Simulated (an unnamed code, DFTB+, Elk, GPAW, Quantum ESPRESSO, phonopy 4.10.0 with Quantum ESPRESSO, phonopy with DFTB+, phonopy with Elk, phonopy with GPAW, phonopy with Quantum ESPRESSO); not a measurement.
# BiB (F-43m): modes at Γ in several programs

Is this structure of BiB (F-43m) stable at the zone centre, and do the programs agree?

Program: Quantum ESPRESSO 7.5. Level of theory: DFT LDA, scalar-relativistic, plane waves, JTH PAW pseudopotentials (first level). Results are calculated unless marked as measured.

The structure was built from a prototype and need not be the compound's stable phase.

### 1. Starting point

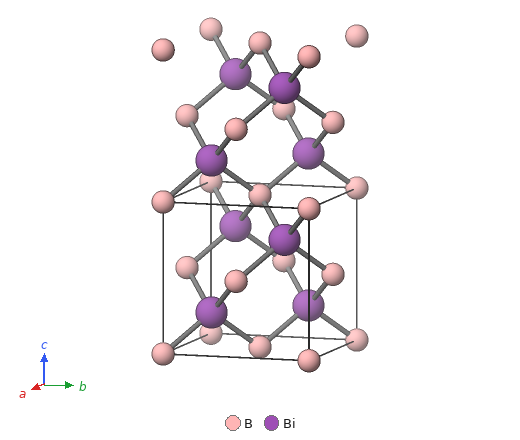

The starting structure, seen from a free direction (boron pink, bismuth purple). 1×1×2 cells are drawn. This picture shows the conventional cell, with its axes. Bonds to atoms that aren't drawn are left out. Some periodic images of atoms are drawn too.

### 2. A first look

A cheap run with smearing and empty bands tells whether the crystal has a gap, which sets the smearing width and the k meshes later on.

This step: DFT LDA, scalar-relativistic, plane waves, PAW; PAW set soft_1 (unnamed code).

input.yaml reads:

```yaml
crystal:
  lattice:
    - [0.0, 2.88366, 2.88366]
    - [2.88366, 0.0, 2.88366]
    - [2.88366, 2.88366, 0.0]
  atoms:
    - { symbol: B, position: [0.0, 0.0, 0.0] }
    - { symbol: Bi, position: [0.25, 0.25, 0.25] }
kpoints:
  mp_grid: { grid: [6, 6, 6] }
hamiltonian:
  xc: lda
  pseudopotentials: { kind: paw, paw: { folder: soft_1 }, xc_functional: pbe }
scf:
  occupations: { method: gaussian, width: 0.1 }
output:
  forces: true
  stress: true
  eigenvalues: true
```

Run with:

```
$ dft run input.yaml --threads 2 --pin off --max-ram 5120MiB --backend cpu --events-out ev --progress --plain --runs-dir out
```

Numbers of over 12 decimals in the logs are rounded to 6 here.

The program printed:

```text
Engine: dft, x86_64-unknown-linux-gnu
Pseudopotentials: kind: paw
Pseudopotential: B, paw, valence charge 3, recommended cutoff 420 eV (normal), soft_1/B.paw
Pseudopotential: Bi, paw, valence charge 15, recommended cutoff 420 eV (normal), soft_1/Bi.paw
Functional definition: SPW92
  exchange = slater_x
  correlation = pw_c
Crystal: 2 atoms, lattice volume = 47.958 Å³
Basis set: ecut = 420 eV, 941 PW (Γ)
Bands: 13, of which v1, the nominal top of the filled ones, is band 9 counted from 1 (8 counted from 0)
Symmetry: 24 space group operations
Space group: F-43m (ITA 216), of the structure as read, at distance tolerance 3.6e-5 Å
k-points: 16 of 216 (time reversal used)
Non-local potential: B, projectors of the file, l = 0: 2, l = 1: 2, l = 2: 1
Non-local potential: Bi, projectors of the file, l = 0: 2, l = 1: 2, l = 2: 2, l = 3: 1
[...]
E_ewald      = -1429.438138
  E_core_change = 0.041013  (= ΣΔE_core)
  E_smearing   = -0.001436  (= −TS)
  E_closure    = 0.000000  (closes the sum)
  Σ components = -12235.644227   (vs F -12235.644227, Δ=0.00e0)
--- Forces (eV/Å), atoms counted from 1 ---
  atom   1  B      0.00000000     0.00000000    -0.00000000
  atom   2  Bi    -0.00000000    -0.00000000     0.00000000
  max |Σ_I F_I| component: 3.52e-16 eV/Å
--- Stress (GPa, compression-positive) ---
      -10.577746       0.000000      -0.000000
       -0.000000     -10.577746       0.000000
       -0.000000       0.000000     -10.577746
  P = ⅓ Tr σ = -10.5777 GPa (-105.777 kbar)
--- Band table (eV; the first three rows and the last of 16) ---
  k-point 0: bands = [... 5 lower, -4.9530, 7.4052, 8.1562, 8.1562, 8.1562, 10.7141, 10.7141, 10.7141]
  k-point 1: bands = [... 5 lower, -4.6646, 5.0961, 7.6733, 7.6733, 8.6109, 11.3037, 11.3037, 11.5480]
  k-point 2: bands = [... 5 lower, -3.9163, 2.5157, 7.0383, 7.0383, 8.2424, 11.9121, 11.9121, 13.2569]
  k-point 15: bands = [... 5 lower, -2.6709, 1.2689, 4.5267, 4.7809, 10.4067, 10.7089, 13.7815, 14.4087]
[key lines of the parts left out:]
SCF converged after 6 iterations
Free energy (F): -12235.644227 eV
Fermi energy:    8.063057 eV
```

The job ended after 0.27 s (2 threads of AMD EPYC 9B45 (Zen 5), shared host; peak memory 0.33 GiB).

Numbers from this step:

```yaml
pressure: -10.58 GPa
volume_per_atom: 23.98 Å³
gap_on_the_k_mesh: 0 eV
```

No gap opens on this mesh, so smearing is kept; the start stands at -11 GPa.

### 3. Relaxing the cell, Quantum ESPRESSO LDA

A level has its own equilibrium cell, which is sought here; levels that aren't relaxed below take the first one's cell. Plane waves with JTH PAW potentials: the basis doesn't move with the atoms and converges with the cutoff.

This step: DFT LDA, scalar-relativistic, plane waves, JTH PAW pseudopotentials (Quantum ESPRESSO 7.5).

relax.py reads:

```python
import os
import numpy as np
from ase.io import read, write
from ase.calculators.espresso import Espresso, EspressoProfile
from ase.constraints import FixSymmetry
from ase.optimize import BFGS
from ase.filters import FrechetCellFilter

def calculator(label):
    return Espresso(profile=EspressoProfile(command='mpirun -n 2 pw.x -nk 2', pseudo_dir=os.path.abspath('pseudo')), directory=label,
                    pseudopotentials={'B': 'B.upf', 'Bi': 'Bi.upf'}, kpts=(12, 12, 12),
                    input_data=dict(ecutwfc=54.0, ecutrho=270.0, occupations='smearing', smearing='fd', degauss=0.00735, conv_thr=1e-10,
                                    mixing_beta=0.7, electron_maxstep=200, tprnfor=True, tstress=True))

atoms = read('POSCAR')
atoms.set_constraint(FixSymmetry(atoms, symprec=1e-3))
atoms.calc = calculator('relax')
opt = BFGS(FrechetCellFilter(atoms), trajectory='relax.traj')
if not opt.run(fmax=0.002, steps=80):
    raise RuntimeError('relaxation not converged')
print('cell', atoms.cell.cellpar().round(4), 'volume per atom', round(atoms.get_volume() / len(atoms), 4))
```

POSCAR reads:

```
B  Bi
 1.0000000000000000
     0.0000000000000000    2.8836599999999999    2.8836599999999999
     2.8836599999999999    0.0000000000000000    2.8836599999999999
     2.8836599999999999    2.8836599999999999    0.0000000000000000
 B   Bi 
   1   1
Direct
  0.0000000000000000  0.0000000000000000 -0.0000000000000000
  0.2500000000000000  0.2500000000000000  0.2500000000000000
```

Run with:

```
$ python relax.py
```

The program printed:

```text
[clock times left out]
Step          Energy          fmax
BFGS:    0   -12169.072462        1.636997
BFGS:    1   -12169.175920        1.407872
BFGS:    2   -12169.365764        0.626779
BFGS:    3   -12169.403873        0.130402
BFGS:    4   -12169.404339        0.008853
BFGS:    5   -12169.404266        0.000054
cell [ 3.8196  3.8196  3.8196 60.     60.     60.    ] volume per atom 19.7014
```

Hardware: 2 MPI ranks.

Relaxation path:

```csv
step,energy less that of the first step (eV),volume (Å³)
1,0.0000,47.96
2,-0.1035,46.30
3,-0.2933,37.33
4,-0.3314,39.89
5,-0.3319,39.44
6,-0.3318,39.40
```

```csv
"conventional cell, symmetrised",before,after,change
a (Å),5.767,5.402,-6.3 %
b (Å),5.767,5.402,-6.3 %
c (Å),5.767,5.402,-6.3 %
volume (Å³/atom),23.98,19.70,-17.8 %
```

Final coordinates:

```
CELL_PARAMETERS angstrom
0.00000 2.70084 2.70084
2.70084 0.00000 2.70084
2.70084 2.70084 0.00000
ATOMIC_POSITIONS crystal
B 0.00000 0.00000 0.00000
Bi 0.25000 0.25000 0.25000
```

Worked out from the results:

```
volume per atom : 19.70 Å³
```

The cutoff is raised for this step, since the stress converges more slowly than the forces and a low one would shrink the cell.

### 4. Forces on displaced atoms, Quantum ESPRESSO LDA (own cell)

At the zone centre all cells move alike, so single atoms of the unit cell are moved, by 0.01 Å along the few directions that symmetry leaves unlike.

forces.py reads:

```python
import os
import numpy as np
from ase.io import read, write
from ase.calculators.espresso import Espresso, EspressoProfile
from glob import glob

def calculator(label):
    return Espresso(profile=EspressoProfile(command='mpirun -n 2 pw.x -nk 2', pseudo_dir=os.path.abspath('pseudo')), directory=label,
                    pseudopotentials={'B': 'B.upf', 'Bi': 'Bi.upf'}, kpts=(12, 12, 12),
                    input_data=dict(ecutwfc=40.0, ecutrho=200.0, occupations='smearing', smearing='fd', degauss=0.00735, conv_thr=1e-10,
                                    mixing_beta=0.7, electron_maxstep=200, tprnfor=True, tstress=False))

forces = []
for name in sorted(glob('POSCAR-*')):
    atoms = read(name, format='vasp')
    atoms.calc = calculator(name.replace('POSCAR', 'disp'))
    forces.append(atoms.get_forces())
    print(name, 'energy', round(atoms.get_potential_energy(), 6), 'eV  largest force', round(float(abs(forces[-1]).max()), 5), 'eV/A', flush=True)
np.save('forces.npy', np.array(forces))
```

POSCAR reads:

```
B  Bi
 1.0000000000000000
     0.0000000000000000    2.7008420000000002    2.7008420000000002
     2.7008420000000002    0.0000000000000000    2.7008420000000002
     2.7008420000000002    2.7008420000000002    0.0000000000000000
 B   Bi 
   1   1
Direct
  0.0000000000000000  0.0000000000000000 -0.0000000000000000
  0.2500000000000000  0.2500000000000000  0.2500000000000000
```

displace.py reads:

```python
import phonopy
from phonopy.interface.calculator import read_crystal_structure, write_supercells_with_displacements

cell, info = read_crystal_structure('POSCAR', interface_mode='vasp')
ph = phonopy.Phonopy(cell, supercell_matrix=[1, 1, 1], primitive_matrix='P')
ph.generate_displacements(distance=0.01)
write_supercells_with_displacements('vasp', ph.supercell, ph.supercells_with_displacements)
ph.save('phonopy_disp.yaml')
print(len(ph.supercells_with_displacements), 'displaced supercells of', len(ph.supercell), 'atoms')
```

Run with:

```
$ python displace.py
$ python forces.py
```

The program printed:

```text
POSCAR-001 energy -12169.376502 eV  largest force 0.07756 eV/A
POSCAR-002 energy -12169.376502 eV  largest force 0.07756 eV/A
```

Hardware: 2 MPI ranks.

The largest force component is 0.078 eV/Å. The forces are taken at 40 Ry, well under the cutoff of the relaxation, so they carry a larger basis error.

### 5. Force constants by phonopy, Quantum ESPRESSO LDA (own cell)

Forces over shifts give the constants, symmetry fills in the rest, and the drift of the forces is removed so that the acoustic modes vanish at Γ.

phonons.py reads:

```python
import numpy as np
import phonopy

ph = phonopy.load('phonopy_disp.yaml', produce_fc=False, is_nac=False)
f = np.load('forces.npy')
ph.forces = f - f.mean(axis=1, keepdims=True)
ph.produce_force_constants()
ph.symmetrize_force_constants()
ph.run_qpoints([[0, 0, 0]])
print('THz', np.round(ph.qpoints.frequencies[0], 3))
ph.set_irreps([0, 0, 0], degeneracy_tolerance=0.05)
ph.show_irreps()
```

Run with:

```
$ python phonons.py
```

The program printed:

```text
THz [-0.    -0.    -0.    16.149 16.149 16.149]

-------------------------------
  Irreducible representations
-------------------------------
q-point: [0. 0. 0.]
Point group: -43m
Point group at q-point: -43m

Original rotation matrices:

     1         2         3         4         5         6
 --------  --------  --------  --------  --------  --------
  1  0  0   0  1  0   0  0  1  -1 -1 -1  -1 -1 -1   1  0  0
  0  1  0   0  0  1  -1 -1 -1   1  0  0   0  0  1  -1 -1 -1
  0  0  1  -1 -1 -1   1  0  0   0  1  0   0  1  0   0  0  1

     7         8         9        10        11        12
 --------  --------  --------  --------  --------  --------
  0  1  0   0  0  1  -1 -1 -1   1  0  0   0  1  0   0  0  1
  1  0  0   0  1  0   1  0  0   0  1  0   0  0  1  -1 -1 -1
 -1 -1 -1   1  0  0   0  0  1  -1 -1 -1   1  0  0   0  1  0

    13        14        15        16        17        18
 --------  --------  --------  --------  --------  --------
  1  0  0   0  1  0   0  0  1  -1 -1 -1   0  1  0   0  0  1
 -1 -1 -1   1  0  0   0  1  0   0  0  1  -1 -1 -1   1  0  0
  0  1  0   0  0  1  -1 -1 -1   1  0  0   0  0  1  -1 -1 -1

    19        20        21        22        23        24
 --------  --------  --------  --------  --------  --------
 -1 -1 -1   1  0  0   0  0  1  -1 -1 -1   1  0  0   0  1  0
  0  1  0   0  0  1   1  0  0   0  1  0   0  0  1  -1 -1 -1
  1  0  0   0  1  0   0  1  0   0  0  1  -1 -1 -1   1  0  0

Transformation matrix:

 0.000  0.500  0.500
-0.500 -0.500  0.000
 0.500  0.000  0.500

Rotation matrices after transformation matrix:

     E        S4        C2        S4        C2        sgd
 --------  --------  --------  --------  --------  --------
  1  0  0   0  1  0  -1  0  0   0 -1  0   1  0  0   0  1  0
  0  1  0  -1  0  0   0 -1  0   1  0  0   0 -1  0   1  0  0
  0  0  1   0  0 -1   0  0  1   0  0 -1   0  0 -1   0  0  1

    C2        sgd       C3        sgd       C3        S4
 --------  --------  --------  --------  --------  --------
 -1  0  0   0 -1  0   0  0  1   0  0 -1   0  0  1   0  0 -1
  0  1  0  -1  0  0   1  0  0   0  1  0  -1  0  0   0 -1  0
  0  0 -1   0  0  1   0  1  0  -1  0  0   0 -1  0   1  0  0

    C3        sgd       C3        S4        C3        S4
 --------  --------  --------  --------  --------  --------
  0  0 -1   0  0  1   0  0 -1   0  0  1   0  1  0  -1  0  0
  1  0  0   0  1  0  -1  0  0   0 -1  0   0  0  1   0  0 -1
  0 -1  0   1  0  0   0  1  0  -1  0  0   1  0  0   0  1  0

    C3        sgd       C3        sgd       C3        S4
 --------  --------  --------  --------  --------  --------
  0 -1  0   1  0  0   0 -1  0   1  0  0   0  1  0  -1  0  0
  0  0  1   0  0 -1   0  0 -1   0  0  1   0  0 -1   0  0  1
 -1  0  0   0 -1  0   1  0  0   0  1  0  -1  0  0   0 -1  0

Character table:

  1 (  -0.000): T2
    ( 3,   0.0) ( 1, 180.0) ( 1, 180.0) ( 1, 180.0) ( 1, 180.0) ( 1,   0.0)
    ( 1, 180.0) ( 1,   0.0) ( 0,   0.0) ( 1,   0.0) ( 0,   0.0) ( 1, 180.0)
    ( 0,   0.0) ( 1,   0.0) ( 0,   0.0) ( 1, 180.0) ( 0,   0.0) ( 1, 180.0)
    ( 0,   0.0) ( 1,   0.0) ( 0,   0.0) ( 1,   0.0) ( 0,   0.0) ( 1, 180.0)

  4 (  16.149): T2
    ( 3,   0.0) ( 1, 180.0) ( 1, 180.0) ( 1, 180.0) ( 1, 180.0) ( 1,   0.0)
    ( 1, 180.0) ( 1,   0.0) ( 0,   0.0) ( 1,   0.0) ( 0,   0.0) ( 1, 180.0)
    ( 0,   0.0) ( 1,   0.0) ( 0,   0.0) ( 1, 180.0) ( 0,   0.0) ( 1, 180.0)
    ( 0,   0.0) ( 1,   0.0) ( 0,   0.0) ( 1,   0.0) ( 0,   0.0) ( 1, 180.0)
```

Numbers from this step:

| Property | Result |
| --- | --- |
| highest optical zone-centre mode (no LO-TO term) | 538.7 cm⁻¹ |
| lowest optical zone-centre mode | 538.7 cm⁻¹ |

No LO-TO term; unit eigenvectors of the mass-weighted matrix. Modes at Γ, with each element's share of the kinetic energy:

```csv
mode,frequency (cm⁻¹),symmetry,B %,Bi %
1,0.0,T2,5,95
2,0.0,T2,5,95
3,0.0,T2,5,95
4,538.7,T2,95,5
5,538.7,T2,95,5
6,538.7,T2,95,5
```

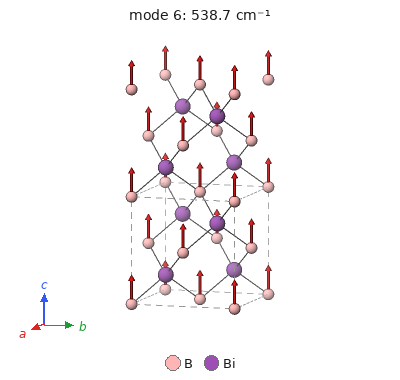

Displacement patterns of mode 6 at Γ; arrows are exaggerated. Bonds to atoms that aren't drawn are left out. 1×1×2 conventional cells are drawn. Some periodic images of atoms are drawn too.

The lowest optical mode at Γ lies at 539 cm⁻¹.

### 6. Relaxing the cell, GPAW LDA

A level has its own equilibrium cell, which is sought here; levels that aren't relaxed below take the first one's cell. Plane waves don't move with the atoms and converge with the cutoff; the PAW setups add fixed atomic parts.

This step: DFT LDA, scalar-relativistic, plane waves, GPAW PAW setups (GPAW 26.7.0).

relax.py reads:

```python
import os
import numpy as np
from ase.io import read, write
from gpaw import GPAW, PW, FermiDirac
from ase.constraints import FixSymmetry
from ase.optimize import BFGS
from ase.filters import FrechetCellFilter

def calculator(label):
    return GPAW(mode=PW(850), xc='LDA', kpts={'size': (14, 14, 14), 'gamma': True}, occupations=FermiDirac(0.1),
                convergence={'forces': 1e-4, 'density': 1e-7}, maxiter=200, txt=label + '.txt')

atoms = read('POSCAR')
atoms.set_constraint(FixSymmetry(atoms, symprec=1e-3))
atoms.calc = calculator('relax')
opt = BFGS(FrechetCellFilter(atoms), trajectory='relax.traj')
if not opt.run(fmax=0.002, steps=80):
    raise RuntimeError('relaxation not converged')
print('cell', atoms.cell.cellpar().round(4), 'volume per atom', round(atoms.get_volume() / len(atoms), 4))
```

POSCAR is that of step 4.

Run with:

```
$ mpirun -n 2 gpaw python relax.py
```

The program printed:

```text
[clock times left out]
Step          Energy          fmax
BFGS:    0      -11.338082        0.028584
BFGS:    1      -11.338101        0.022026
BFGS:    2      -11.338106        0.000060
cell [ 3.8162  3.8162  3.8162 60.     60.     60.    ] volume per atom 19.6489
cell [ 3.8162  3.8162  3.8162 60.     60.     60.    ] volume per atom 19.6489
```

Hardware: 2 MPI ranks.

Little changed from the start: no atom moved by 0.005 Å and no cell edge by 0.1 %.

Numbers from this step:

```yaml
volume_per_atom: 19.65 Å³
```

Its volume is 0.3 % below that of the first level. The cutoff is raised for this step, since the stress converges more slowly than the forces and a low one would shrink the cell.

### 7. Forces on displaced atoms, GPAW LDA (own cell)

forces.py reads:

```python
import os
import numpy as np
from ase.io import read, write
from gpaw import GPAW, PW, FermiDirac
from glob import glob
from ase.parallel import parprint, world

def calculator(label):
    return GPAW(mode=PW(650), xc='LDA', kpts={'size': (14, 14, 14), 'gamma': True}, occupations=FermiDirac(0.1),
                convergence={'forces': 1e-4, 'density': 1e-7}, maxiter=200, txt=label + '.txt')

forces = []
for name in sorted(glob('POSCAR-*')):
    atoms = read(name, format='vasp')
    atoms.calc = calculator(name.replace('POSCAR', 'disp'))
    forces.append(atoms.get_forces())
    parprint(name, 'energy', round(atoms.get_potential_energy(), 6), 'eV  largest force', round(float(abs(forces[-1]).max()), 5), 'eV/A', flush=True)
if world.rank == 0:
    np.save('forces.npy', np.array(forces))
```

POSCAR reads:

```
B  Bi
 1.0000000000000000
     0.0000000000000000    2.6984394000000020    2.6984393999999998
     2.6984393999999994    0.0000000000000000    2.6984393999999989
     2.6984393999999994    2.6984394000000016    0.0000000000000000
 B   Bi 
   1   1
Direct
  0.0000000000000000  0.0000000000000000 -0.0000000000000000
  0.2500000000000000  0.2500000000000001  0.2499999999999999
```

displace.py is that of step 4.

Run with:

```
$ python displace.py
$ mpirun -n 2 gpaw python forces.py
```

The program printed:

```text
POSCAR-001 energy -11.32793 eV  largest force 0.07734 eV/A
POSCAR-002 energy -11.32793 eV  largest force 0.07734 eV/A
```

Worked out from the results:

| Quantity | Value |
| --- | --- |
| net force left over, by displaced cell | 0, 0 eV/Å |

The largest force component is 0.077 eV/Å. The forces are taken at 650 eV, well under the cutoff of the relaxation, so they carry a larger basis error.

(Continued in part 2 of 2.)

[Host names and launcher messages were left out of these logs when they were recorded.]

[Logs are printed without paths, hosts, clocks, repeated set-up lines and the standing remarks that a program may print on its own settings, such as how far it seeks lower states.]

[Hosts, paths, dates, database ids (printed as entryN), source tags and the programs' standing remarks are cut or masked in the printed files.]
